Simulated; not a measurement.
# Gate voltage at the highest density: 1T-HfSSe monolayer

A layer charged from two gates alike needs a voltage that grows with the carrier density; the slope is e over the total capacitance.

How it was computed: unnamed code, plane waves with PAW datasets (the program's set soft_2), PBE-D3(BJ); isolated slab, charged sheets 6 Å from the outer atoms behind model barriers, atoms held, Fermi-Dirac smearing of 0.02585 eV. The voltage is that of the gates (their mean) against the layer's Fermi level, from the uncharged case, which has a gap of 0.73 eV.

| run | added electrons (10¹³ per cm²) | gate voltage (V) |
| --- | --- | --- |
| run 1 | −1.00 | −0.84 |
| run 2 | −2.00 | −1.35 |
| run 3 | −4.00 | −2.34 |
| run 4 | −7.00 | −3.83 |
| run 5 | −11.00 | ? |

Q: Estimate the withheld value from the rows shown.

A least-squares line through the 4 rows shown has slope 0.4976 and intercept −0.3484; no row lies more than 0.01 V off it. The capacitance is 1.602/0.4976 = 3.22 µF/cm², against 2.95 µF/cm² for plates 6 Å apart in vacuum on both sides; it is the larger, as where the added charge has its centre outside the outer atoms (not examined here). The intercept is mostly the shift of the Fermi level from inside the gap to the band edge. At −11.00 it gives 0.4976 × (−11.00) + (−0.3484) = −5.82 V, beyond the rows fitted. Rounding and scatter of the rows alone allow about ±0.016 V there.

The run itself gives −5.80 V: a miss of +0.02 V, or 0.3 % of the value. The capacitance rises a little towards the highest density.

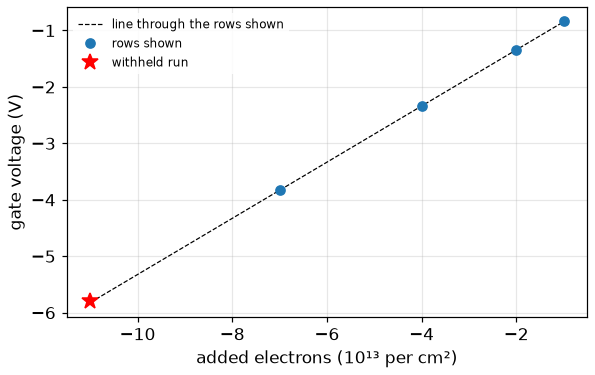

The fit and the withheld run.

**Limits.** The gates are model sheets, not atoms, and low densities sample few k-points. Spin-orbit coupling is left out, which changes the bands of elements this heavy.

Wall times in the study that this comes from, which may hold more runs than are used here (PBE-D3(BJ), HfSeS, 3 atoms, cutoff 420 eV), all on 4 threads of Intel Xeon Platinum 8259CL at 2.50GHz (Skylake/Cascade Lake), shared host:

| run | charge | k-mesh | wall time |
| --- | --- | --- | --- |
| cell relaxation | 0 | 12×12×1 | 54 s |
| SCF, bands and DOS | 0 | 48×48×1 | 2 min |
| SCF and bands | +0.011694 | 48×48×1 | 1.9 min |
| SCF and bands | +0.023386 | 48×48×1 | 2 min |
| SCF and bands | +0.046772 | 48×48×1 | 1.9 min |
| SCF and bands | +0.081852 | 48×48×1 | 1.9 min |
| SCF and bands | +0.128626 | 48×48×1 | 1.7 min |
| SCF, bands and DOS | -0.023386 | 48×48×1 | 1.8 min |
| SCF, bands and DOS | -0.07016 | 48×48×1 | 98 s |
| relaxation of atoms | -0.07016 | 18×18×1 | 42 s |
| relaxation of atoms | -0.023386 | 18×18×1 | 40 s |
